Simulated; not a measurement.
**C2H8GaN (charge +1): geometry relaxation (part 1 of 2)**

System: C2H8GaN, charge +1, multiplicity 2.
Method: r2SCAN/def2-SVP, UKS.

The geometry comes from this level: PBE0-D4/def2-TZVP. Figures and captions count atoms from 1; the log counts them from 0 in places.

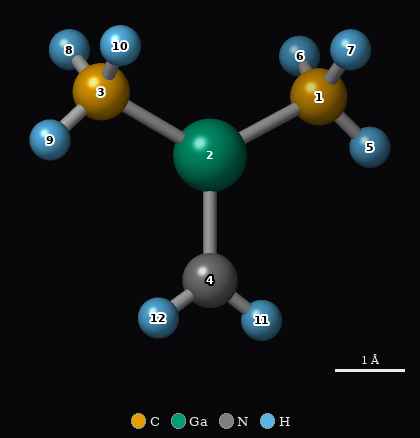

**Figure 1.** The input geometry (ball-and-stick view, seen at a tilt; atoms are numbered from 1 in the order of the input). Sticks mark near contacts. Bond lengths as drawn: C–Ga 1.97 Å, C–H 1.09 Å, Ga–N 1.82 Å and H–N 1.01 Å.

**Input file**
```yaml
crystal:
  periodic: [false, false, false]
  atoms:
    - {symbol: C, position_ang: [-0.496600, 1.795100, -0.383100]}
    - {symbol: Ga, position_ang: [-0.078800, -0.097900, -0.052000]}
    - {symbol: C, position_ang: [1.442300, -0.783000, 0.989400]}
    - {symbol: "N", position_ang: [-1.206800, -1.333200, -0.779100]}
    - {symbol: H, position_ang: [-1.389900, 1.910300, -0.999000]}
    - {symbol: H, position_ang: [-0.659300, 2.323300, 0.559900]}
    - {symbol: H, position_ang: [0.336100, 2.290100, -0.889200]}
    - {symbol: H, position_ang: [1.414300, -0.397200, 2.011600]}
    - {symbol: H, position_ang: [1.443400, -1.873300, 1.034100]}
    - {symbol: H, position_ang: [2.387700, -0.456700, 0.548400]}
    - {symbol: H, position_ang: [-2.017200, -1.104900, -1.329400]}
    - {symbol: H, position_ang: [-1.098200, -2.328000, -0.677500]}
basis:
  gaussian: {orbitals: def2-SVP}
total_charge: 1
relax: {}
magnetization: {spin_polarized: true, initial_magnetization: 1}
hamiltonian: {xc: r2scan}
```

Run on 1 thread of Arm Neoverse V2, 112 GiB of memory available, shared host.

Launch command:
```bash
dft run input.yaml --threads 1 --pin off --max-ram 3480MiB --events-out events.jsonl --progress --plain --runs-dir runs
```

**Output**
```
The last accepted step is kept in runs//last_step.txt (removed where the run ends without a failure and the disk answers)
Functional definition: r2SCAN
  name "r2SCAN"
  parameter k0 = 0.174
  parameter k1 = 0.065
  parameter a1 = 4.9479
  exchange = r2scan_x(k0 = k0, k1 = k1, a1 = a1)
  correlation = r2scan_c
1307 factors; their error is unknown
mean field evaluation 1: about -56029.5893 eV, gradient 7.2e1 eV
mean field evaluation 2: about -55985.3223 eV, gradient 1.0e2 eV
mean field evaluation 4: about -56049.3113 eV, gradient 2.4e1 eV
mean field evaluation 8: about -56049.5519 eV, gradient 2.1e1 eV
mean field evaluation 16: about -56052.5059 eV, gradient 1.5e-1 eV
mean field evaluation 32: about -56052.5051 eV, gradient 5.5e-2 eV
mean field -56052.50605914 eV, -2059.8916039202 hartree, gradient 3.6e-5 eV, S^2 0.760502; 4 other end points of the search recorded, 0 dependent functions left out
the calculation of the forces begins
reference -56052.50607209 eV, -2059.8916043960 hartree; 29, 28 occupied and 85, 86 virtual orbitals, 1307 factors
relax step   1: F+E_penalty+E_count = -56052.50605914 eV  Δ(F+E_penalty+E_count) = +0.000e0 eV  max|allowed force component| = 1.471e0 eV/Å  Δτ_max = 0.0000 Å  (161 SCF iters, accepted)
these checks for a lower state are left out or cut short: starts, cluster_reference, orbital_swaps, neighbouring_geometries, increment
1307 factors; their error is unknown
mean field -56052.79656552 eV, -2059.9022798329 hartree, gradient 2.1e-5 eV, S^2 0.760767; 1 other end points of the search recorded, 0 dependent functions left out
[... from here on the field's lines of each further geometry are left out, up to the last ...]
relax step   2: F+E_penalty+E_count = -56052.79656552 eV  Δ(F+E_penalty+E_count) = -2.905e-1 eV  max|allowed force component| = 8.297e-1 eV/Å  Δτ_max = 0.1967 Å  (66 SCF iters, accepted)
relax step   3: F+E_penalty+E_count = -56052.92766636 eV  Δ(F+E_penalty+E_count) = -1.311e-1 eV  max|allowed force component| = 8.129e-1 eV/Å  Δτ_max = 0.1959 Å  (43 SCF iters, accepted)
relax step   4: F+E_penalty+E_count = -56053.01020560 eV  Δ(F+E_penalty+E_count) = -8.254e-2 eV  max|allowed force component| = 7.752e-1 eV/Å  Δτ_max = 0.1987 Å  (39 SCF iters, accepted)
relax step   5: F+E_penalty+E_count = -56053.08752996 eV  Δ(F+E_penalty+E_count) = -7.732e-2 eV  max|allowed force component| = 2.183e-1 eV/Å  Δτ_max = 0.2000 Å  (44 SCF iters, accepted)
relax step   6: F+E_penalty+E_count = -56053.11736632 eV  Δ(F+E_penalty+E_count) = -2.984e-2 eV  max|allowed force component| = 1.989e-1 eV/Å  Δτ_max = 0.2000 Å  (36 SCF iters, accepted)
relax step   7: F+E_penalty+E_count = -56053.13576457 eV  Δ(F+E_penalty+E_count) = -1.840e-2 eV  max|allowed force component| = 1.213e-1 eV/Å  Δτ_max = 0.2000 Å  (36 SCF iters, accepted)
relax step   8: F+E_penalty+E_count = -56053.13863925 eV  Δ(F+E_penalty+E_count) = -2.875e-3 eV  max|allowed force component| = 3.059e-2 eV/Å  Δτ_max = 0.0690 Å  (39 SCF iters, accepted)
relax step   9: F+E_penalty+E_count = -56053.13938367 eV  Δ(F+E_penalty+E_count) = -7.444e-4 eV  max|allowed force component| = 9.466e-3 eV/Å  Δτ_max = 0.0288 Å  (36 SCF iters, accepted)
relax step  10: F+E_penalty+E_count = -56053.13966924 eV  Δ(F+E_penalty+E_count) = -2.856e-4 eV  max|allowed force component| = 7.488e-2 eV/Å  Δτ_max = 0.0764 Å  (38 SCF iters, accepted)
relax step  11: F+E_penalty+E_count = -56053.13998145 eV  Δ(F+E_penalty+E_count) = -3.122e-4 eV  max|allowed force component| = 5.335e-2 eV/Å  Δτ_max = 0.0249 Å  (40 SCF iters, accepted)
relax step  12: F+E_penalty+E_count = -56053.14133935 eV  Δ(F+E_penalty+E_count) = -1.358e-3 eV  max|allowed force component| = 4.859e-3 eV/Å  Δτ_max = 0.0458 Å  (39 SCF iters, accepted)
relax step  13: F+E_penalty+E_count = -56053.13680133 eV  Δ(F+E_penalty+E_count) = +4.538e-3 eV  max|allowed force component| = 2.941e-1 eV/Å  Δτ_max = 0.1544 Å  (39 SCF iters, rejected (line search))
relax step  14: F+E_penalty+E_count = -56053.14220822 eV  Δ(F+E_penalty+E_count) = -8.689e-4 eV  max|allowed force component| = 1.777e-2 eV/Å  Δτ_max = 0.0458 Å  (37 SCF iters, accepted)
relax step  15: F+E_penalty+E_count = -56053.14299661 eV  Δ(F+E_penalty+E_count) = -7.884e-4 eV  max|allowed force component| = 4.733e-2 eV/Å  Δτ_max = 0.0481 Å  (36 SCF iters, accepted)
relax step  16: F+E_penalty+E_count = -56053.14308414 eV  Δ(F+E_penalty+E_count) = -8.753e-5 eV  max|allowed force component| = 1.305e-1 eV/Å  Δτ_max = 0.0628 Å  (35 SCF iters, accepted)
relax step  17: F+E_penalty+E_count = -56053.14425745 eV  Δ(F+E_penalty+E_count) = -1.173e-3 eV  max|allowed force component| = 5.684e-2 eV/Å  Δτ_max = 0.0029 Å  (33 SCF iters, accepted)
relax step  18: F+E_penalty+E_count = -56053.14550064 eV  Δ(F+E_penalty+E_count) = -1.243e-3 eV  max|allowed force component| = 2.485e-2 eV/Å  Δτ_max = 0.0471 Å  (38 SCF iters, accepted)
relax step  19: F+E_penalty+E_count = -56053.13159382 eV  Δ(F+E_penalty+E_count) = +1.391e-2 eV  max|allowed force component| = 3.474e-1 eV/Å  Δτ_max = 0.1957 Å  (39 SCF iters, rejected (line search))
relax step  20: F+E_penalty+E_count = -56053.14573802 eV  Δ(F+E_penalty+E_count) = -2.374e-4 eV  max|allowed force component| = 5.610e-2 eV/Å  Δτ_max = 0.0236 Å  (39 SCF iters, accepted)
relax step  21: F+E_penalty+E_count = -56053.14754288 eV  Δ(F+E_penalty+E_count) = -1.805e-3 eV  max|allowed force component| = 9.229e-2 eV/Å  Δτ_max = 0.0965 Å  (38 SCF iters, accepted)
relax step  22: F+E_penalty+E_count = -56053.14850110 eV  Δ(F+E_penalty+E_count) = -9.582e-4 eV  max|allowed force component| = 5.493e-2 eV/Å  Δτ_max = 0.0136 Å  (39 SCF iters, accepted)
relax step  23: F+E_penalty+E_count = -56053.14969632 eV  Δ(F+E_penalty+E_count) = -1.195e-3 eV  max|allowed force component| = 1.088e-1 eV/Å  Δτ_max = 0.0878 Å  (35 SCF iters, accepted)
relax step  24: F+E_penalty+E_count = -56053.15180941 eV  Δ(F+E_penalty+E_count) = -2.113e-3 eV  max|allowed force component| = 8.603e-2 eV/Å  Δτ_max = 0.0610 Å  (39 SCF iters, accepted)
relax step  25: F+E_penalty+E_count = -56053.15332263 eV  Δ(F+E_penalty+E_count) = -1.513e-3 eV  max|allowed force component| = 5.834e-2 eV/Å  Δτ_max = 0.0596 Å  (39 SCF iters, accepted)
relax step  26: F+E_penalty+E_count = -56053.13135704 eV  Δ(F+E_penalty+E_count) = +2.197e-2 eV  max|allowed force component| = 4.681e-1 eV/Å  Δτ_max = 0.1963 Å  (39 SCF iters, rejected (line search))
relax step  27: F+E_penalty+E_count = -56053.15442008 eV  Δ(F+E_penalty+E_count) = -1.097e-3 eV  max|allowed force component| = 4.496e-3 eV/Å  Δτ_max = 0.0422 Å  (39 SCF iters, accepted)
relax step  28: F+E_penalty+E_count = -56053.15500792 eV  Δ(F+E_penalty+E_count) = -5.878e-4 eV  max|allowed force component| = 1.091e-1 eV/Å  Δτ_max = 0.0980 Å  (39 SCF iters, accepted)
relax step  29: F+E_penalty+E_count = -56053.15592373 eV  Δ(F+E_penalty+E_count) = -9.158e-4 eV  max|allowed force component| = 3.177e-2 eV/Å  Δτ_max = 0.0099 Å  (40 SCF iters, accepted)
the calculation of the forces begins
reference -56053.15647739 eV, -2059.9155063501 hartree; 29, 28 occupied and 85, 86 virtual orbitals, 1307 factors
relax step  30: F+E_penalty+E_count = -56053.15646440 eV  Δ(F+E_penalty+E_count) = -5.407e-4 eV  max|allowed force component| = 3.326e-3 eV/Å  Δτ_max = 0.0341 Å  (37 SCF iters, accepted)
1307 factors; their error is unknown
mean field evaluation 256: about -56053.2129 eV, gradient 1.4e-1 eV
```

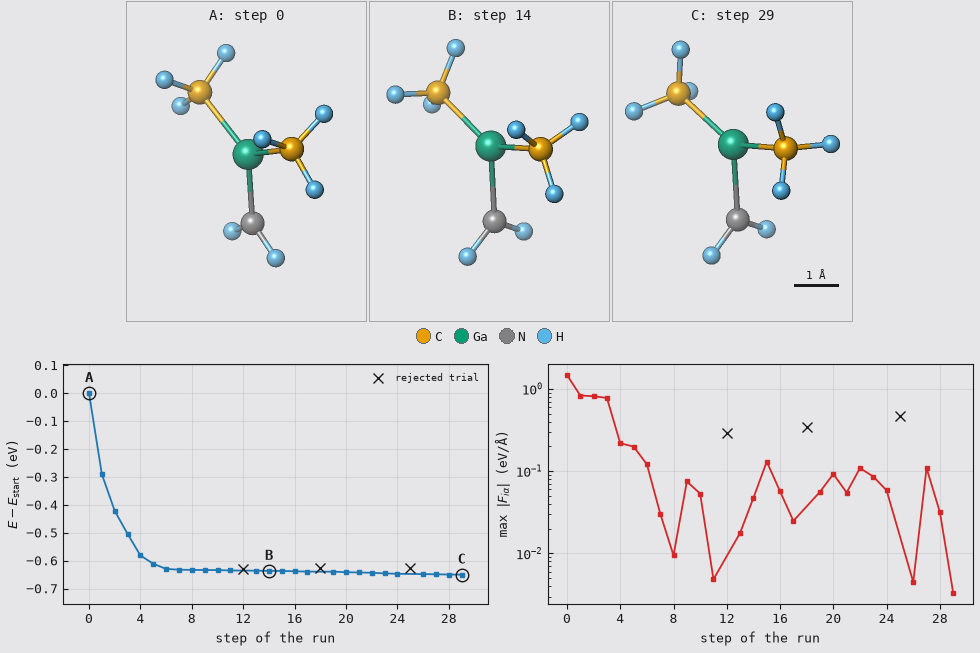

**Figure 2.** Frames of the relaxation (ball-and-stick view, seen at a tilt) above the curves, on which the letters mark them (the first geometry is step 0 here and step 1 in the log).

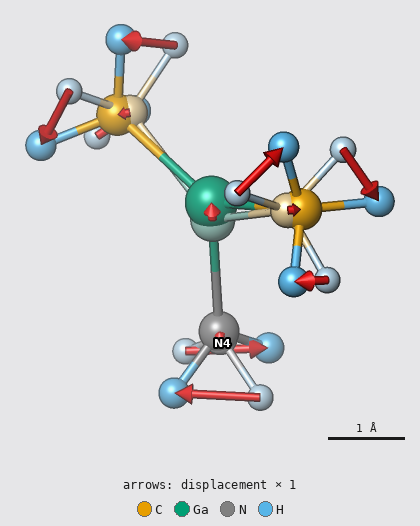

**Figure 3.** Start (faint) and end (solid) with the displacements as red arrows, at true length (ball-and-stick view, seen at a tilt). The two geometries are laid on each other by the best rigid fit. Over 29 geometry steps the energy falls by 0.650 eV. The largest force component goes from 1.5 to 0.0033 eV/Å. The line search rejected the trial steps at points 12, 18, 25 (counted from 0) and went back. H11 moves most after the best rigid fit: 1.15 Å. Largest moves by element: H 1.15 Å, Ga 0.26 Å, C 0.18 Å, N 0.10 Å. Among the contacts that change: Ga2–N4 1.824 → 1.986 Å, N4–H11 1.006 → 1.029 Å, C1–Ga2 1.967 → 1.944 Å, C1–H5 1.091 → 1.099 Å. Among the angles that change: C1–Ga2–C3 126.1° → 143.0°, C3–Ga2–N4 117.0° → 108.4°, C1–Ga2–N4 117.0° → 108.6°. (Atoms are counted from 1 in the order of the input.)

```
mean field -56053.15646440 eV, -2059.9155058727 hartree, gradient 2.1e-5 eV, S^2 0.756127; 2 other end points of the search recorded, 0 dependent functions left out
the calculation of the forces begins
reference -56053.15647739 eV, -2059.9155063501 hartree; 29, 28 occupied and 85, 86 virtual orbitals, 1307 factors
Total energy: -56053.15647739 eV, -2059.9155063501 hartree
Atom 0 at    -0.659613     1.851162    -0.256320 Å, force     0.001114    -0.002547     0.001831 eV/Å
Atom 1 at     0.086141     0.082276     0.050373 Å, force     0.001040     0.001929    -0.000000 eV/Å
Atom 2 at     1.584233    -0.850847     0.864644 Å, force    -0.001822     0.000343    -0.000813 eV/Å
Atom 3 at    -1.131056    -1.265381    -0.754754 Å, force    -0.000913    -0.000726    -0.000972 eV/Å
Atom 4 at    -1.019558     1.952331    -1.290290 Å, force     0.002727     0.001418    -0.001037 eV/Å
Atom 5 at    -1.508078     1.995819     0.432109 Å, force    -0.003326    -0.000338    -0.002271 eV/Å
Atom 6 at     0.115029     2.602507    -0.045635 Å, force    -0.001426     0.000002     0.002152 eV/Å
Atom 7 at     2.181820    -0.129109     1.439620 Å, force     0.001539    -0.000144    -0.001910 eV/Å
Atom 8 at     1.222803    -1.655003     1.522631 Å, force     0.001073     0.000922     0.001866 eV/Å
Atom 9 at     2.203688    -1.295103     0.069257 Å, force    -0.000242    -0.001837    -0.000483 eV/Å
Atom 10 at    -1.071463    -1.628960    -1.715951 Å, force    -0.001038     0.000609     0.002354 eV/Å
Atom 11 at    -1.926945    -1.715093    -0.281583 Å, force     0.001274     0.000370    -0.000718 eV/Å
Dipole moment:    -0.434231    -0.478935    -0.284850 e Å
```

**Trajectory as extended XYZ (Å, eV, eV/Å), 30 frames, from step=1 to step=30**
```
12
Properties=species:S:1:pos:R:3:forces:R:3 step=1 energy=-56052.50606
C    -0.4966    1.7951   -0.3831   -0.2669   0.2372   0.2768
Ga   -0.0788   -0.0979   -0.0520    1.3502   1.4708   0.8684
C     1.4423   -0.7830    0.9894    0.3940  -0.0927  -0.1932
N    -1.2068   -1.3332   -0.7791   -0.5033  -0.5494  -0.3231
H    -1.3899    1.9103   -0.9990   -0.3738  -0.2280  -0.1759
H    -0.6593    2.3233    0.5599   -0.0314   0.0553   0.2866
H     0.3361    2.2901   -0.8892    0.4951  -0.1748  -0.1052
H     1.4143   -0.3972    2.0116   -0.3118   0.3732   0.2206
H     1.4434   -1.8733    1.0341   -0.1913  -0.3876  -0.1868
H     2.3877   -0.4567    0.5484    0.1957   0.1229  -0.1807
H    -2.0172   -1.1049   -1.3294   -0.5193   0.0763  -0.8602
H    -1.0982   -2.3280   -0.6775   -0.2372  -0.9032   0.3725
12
Properties=species:S:1:pos:R:3:forces:R:3 step=2 energy=-56052.79657
C    -0.5134    1.8125   -0.3508   -0.2112   0.0246  -0.0374
Ga   -0.0549   -0.0720   -0.0367    0.7547   0.8297   0.4880
C     1.4768   -0.7810    0.9686    0.0543  -0.2027  -0.0655
N    -1.2134   -1.3399   -0.7821   -0.7600  -0.8104  -0.4979
H    -1.4118    1.8834   -0.9818   -0.0129  -0.0172   0.0320
H    -0.6727    2.3476    0.5940   -0.0111  -0.0006   0.0823
H     0.3546    2.2547   -0.8677    0.0720  -0.0934   0.0208
H     1.3913   -0.3670    1.9870   -0.0859   0.0806  -0.0290
H     1.4344   -1.8799    0.9971    0.0044   0.0089  -0.0376
H     2.4282   -0.4516    0.5318    0.0427   0.0351  -0.0621
H    -1.9270   -1.1172   -1.5037    0.5038  -0.3708   0.1598
H    -1.2152   -2.3451   -0.5216   -0.3508   0.5163  -0.0535
12
Properties=species:S:1:pos:R:3:forces:R:3 step=3 energy=-56052.92767
C    -0.5341    1.8244   -0.3359   -0.0909  -0.1933  -0.0854
Ga   -0.0299   -0.0444   -0.0204    0.4090   0.4444   0.2618
C     1.4991   -0.7914    0.9545   -0.1841  -0.1050  -0.0902
N    -1.2176   -1.3450   -0.7856   -0.6112  -0.6710  -0.3856
H    -1.4319    1.8887   -0.9678    0.0391   0.0634   0.0417
H    -0.6872    2.3547    0.6140   -0.0042  -0.0007   0.0270
H     0.3463    2.2464   -0.8522   -0.0525   0.0335   0.0167
H     1.3936   -0.3649    1.9677    0.0495  -0.0381  -0.0191
H     1.4505   -1.8898    0.9805    0.0646   0.0503   0.0248
H     2.4474   -0.4536    0.5147    0.0137   0.0111  -0.0206
H    -1.7994   -1.1730   -1.6406    0.5366  -0.4076   0.5958
H    -1.3598   -2.3076   -0.3949   -0.1697   0.8129  -0.3670
12
Properties=species:S:1:pos:R:3:forces:R:3 step=4 energy=-56053.01021
C    -0.5491    1.8280   -0.3317   -0.0472  -0.1684  -0.0813
Ga   -0.0143   -0.0272   -0.0102    0.2438   0.2723   0.1586
C     1.5076   -0.8019    0.9463   -0.1680  -0.0726  -0.0578
N    -1.2177   -1.3437   -0.7845   -0.4763  -0.5204  -0.3229
H    -1.4505    1.8967   -0.9546    0.0027   0.0374   0.0130
H    -0.7014    2.3497    0.6234   -0.0036  -0.0082   0.0474
H     0.3177    2.2738   -0.8488   -0.0274   0.0387  -0.0004
H     1.4255   -0.3891    1.9663    0.0370  -0.0257   0.0069
H     1.4678   -1.8989    0.9669    0.0375   0.0062   0.0129
H     2.4510   -0.4602    0.4984    0.0168   0.0235  -0.0394
H    -1.6476   -1.2562   -1.7382    0.3633  -0.3188   0.7752
H    -1.5121   -2.2263   -0.2993    0.0213   0.7360  -0.5123
12
Properties=species:S:1:pos:R:3:forces:R:3 step=5 energy=-56053.08753
C    -0.5719    1.8337   -0.3370   -0.0003  -0.0485   0.0996
Ga   -0.0073    0.0052    0.0467    0.1417   0.0576  -0.0884
C     1.5144   -0.8238    0.9453   -0.0617   0.0851   0.0401
N    -1.2076   -1.3328   -0.7737   -0.2174  -0.1985  -0.0911
H    -1.4573    1.9073   -0.9808   -0.0216  -0.0496   0.0197
H    -0.7549    2.3485    0.6206   -0.0054   0.0009  -0.0552
H     0.2942    2.3080   -0.8290   -0.0064   0.0124   0.0141
H     1.5017   -0.4284    1.9767    0.0440  -0.0346  -0.0493
H     1.4889   -1.9204    0.9619   -0.0379  -0.0093  -0.0368
H     2.4344   -0.4742    0.4480   -0.0373  -0.0151   0.0225
H    -1.4849   -1.3680   -1.7703    0.1542  -0.0187   0.2053
H    -1.6727   -2.1106   -0.2743    0.0482   0.2183  -0.0804
12
Properties=species:S:1:pos:R:3:forces:R:3 step=6 energy=-56053.11737
C    -0.5832    1.8368   -0.3211   -0.0455  -0.0151  -0.1989
Ga    0.0218    0.0221    0.0362   -0.0317   0.0388   0.0892
C     1.5215   -0.8240    0.9398    0.0229  -0.1788  -0.0715
N    -1.2008   -1.3224   -0.7646    0.0782   0.0659  -0.0778
H    -1.4802    1.8558   -0.9558    0.0368   0.0459   0.0366
H    -0.7768    2.3676    0.6223   -0.0055  -0.0512   0.0728
H     0.2554    2.3394   -0.8348   -0.0500  -0.0093   0.0096
H     1.5411   -0.4575    1.9780   -0.0410   0.0222   0.0237
H     1.4514   -1.9211    0.9243    0.0388   0.0603   0.0234
H     2.4499   -0.5012    0.4418   -0.0146  -0.0057  -0.0150
H    -1.3147   -1.4726   -1.7797    0.0120  -0.0418   0.1473
H    -1.8085   -1.9782   -0.2524   -0.0005   0.0687  -0.0395
12
Properties=species:S:1:pos:R:3:forces:R:3 step=7 energy=-56053.13576
C    -0.6062    1.8373   -0.3156   -0.0069   0.0184  -0.0217
Ga    0.0328    0.0348    0.0470    0.0136  -0.0192  -0.0496
C     1.5325   -0.8409    0.9264   -0.0273  -0.0004   0.1213
N    -1.1766   -1.3046   -0.7702   -0.0140  -0.0049   0.0212
H    -1.4923    1.8615   -0.9622   -0.0095  -0.0294  -0.0001
H    -0.8333    2.3252    0.6457    0.0163  -0.0061   0.0100
H     0.2244    2.3790   -0.7975   -0.0055   0.0080   0.0226
H     1.6055   -0.4159    1.9429    0.0193  -0.0235  -0.0722
H     1.4257   -1.9320    0.9839   -0.0182   0.0158  -0.0229
H     2.4492   -0.5840    0.3719    0.0002   0.0139  -0.0109
H    -1.1605   -1.5980   -1.7576   -0.0006  -0.0068   0.0452
H    -1.9243   -1.8178   -0.2805    0.0327   0.0342  -0.0428
12
Properties=species:S:1:pos:R:3:forces:R:3 step=8 energy=-56053.13864
C    -0.6098    1.8385   -0.3154   -0.0035  -0.0060  -0.0143
Ga    0.0406    0.0356    0.0337    0.0270   0.0306   0.0158
C     1.5340   -0.8428    0.9244   -0.0201  -0.0011   0.0105
N    -1.1690   -1.2979   -0.7684    0.0091   0.0014   0.0078
H    -1.4910    1.8533   -0.9692    0.0012  -0.0043   0.0019
H    -0.8531    2.3022    0.6540    0.0024  -0.0023   0.0079
H     0.2161    2.4029   -0.7774    0.0000   0.0043   0.0060
H     1.6247   -0.4079    1.9324    0.0027   0.0017  -0.0061
H     1.4075   -1.9308    0.9890   -0.0012  -0.0028  -0.0011
H     2.4474   -0.6050    0.3557    0.0067   0.0022  -0.0089
H    -1.1157   -1.6454   -1.7351   -0.0088  -0.0179  -0.0119
H    -1.9547   -1.7582   -0.2896   -0.0155  -0.0058  -0.0076
12
Properties=species:S:1:pos:R:3:forces:R:3 step=9 energy=-56053.13938
C    -0.6124    1.8401   -0.3132    0.0009  -0.0086   0.0018
Ga    0.0454    0.0405    0.0353    0.0054   0.0036   0.0021
C     1.5360   -0.8436    0.9232   -0.0095   0.0041  -0.0040
N    -1.1670   -1.2983   -0.7696    0.0058   0.0047   0.0024
H    -1.4846    1.8527   -0.9789    0.0016   0.0001  -0.0020
H    -0.8739    2.2930    0.6571   -0.0001  -0.0026  -0.0009
H     0.2150    2.4164   -0.7570   -0.0039   0.0019   0.0020
H     1.6470   -0.3938    1.9224    0.0032  -0.0023  -0.0043
H     1.3970   -1.9290    1.0060   -0.0031  -0.0001   0.0035
H     2.4449   -0.6276    0.3380   -0.0009  -0.0011  -0.0008
H    -1.0995   -1.6675   -1.7279    0.0018  -0.0020  -0.0013
H    -1.9709   -1.7383   -0.3012   -0.0013   0.0022   0.0016
```

Cost: the run behind this (12 atoms in its input) needed 9.3 min of wall time on one thread of Arm Neoverse V2. The machine was shared, so the time is rough. The program was a development build.
